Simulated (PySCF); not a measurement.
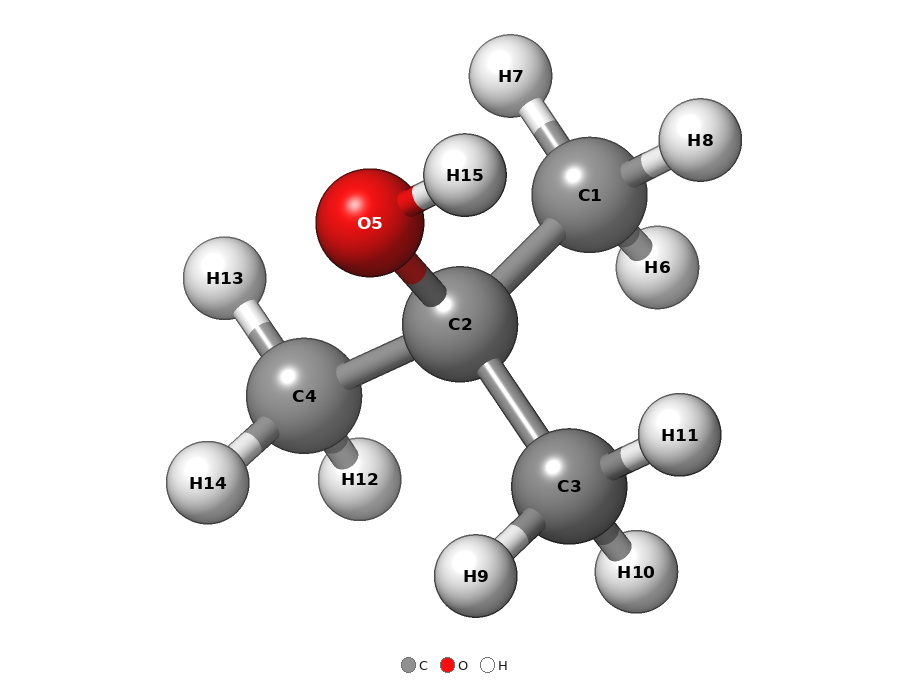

Computed geometry: PBE0-D3(BJ)/def2-SVP optimisation. No frequency run is at hand to confirm it as a minimum.

How are the neighbours of atom 4 arranged?

C4 has 4 neighbours (C2 at 1.52, H12 at 1.10, H13 at 1.10, H14 at 1.10 Å); the arrangement is tetrahedral.

What is the geometry at C1?

C1 has 4 neighbours (C2 at 1.53, H6 at 1.10, H7 at 1.10, H8 at 1.10 Å); the arrangement is tetrahedral.

What is the geometry at C2?

C2 has 4 neighbours (C1 at 1.53, C3 at 1.53, C4 at 1.52, O5 at 1.42 Å); the arrangement is tetrahedral.

How are the neighbours of atom 5 arranged?

O5 has 2 neighbours (C2 at 1.42, H15 at 0.96 Å); the arrangement is bent.

Run time: the PBE0-D3(BJ)/def2-SVP geometry optimisation behind this (15 atoms in its input) needed 74 s of wall time on one thread (processor not recorded).
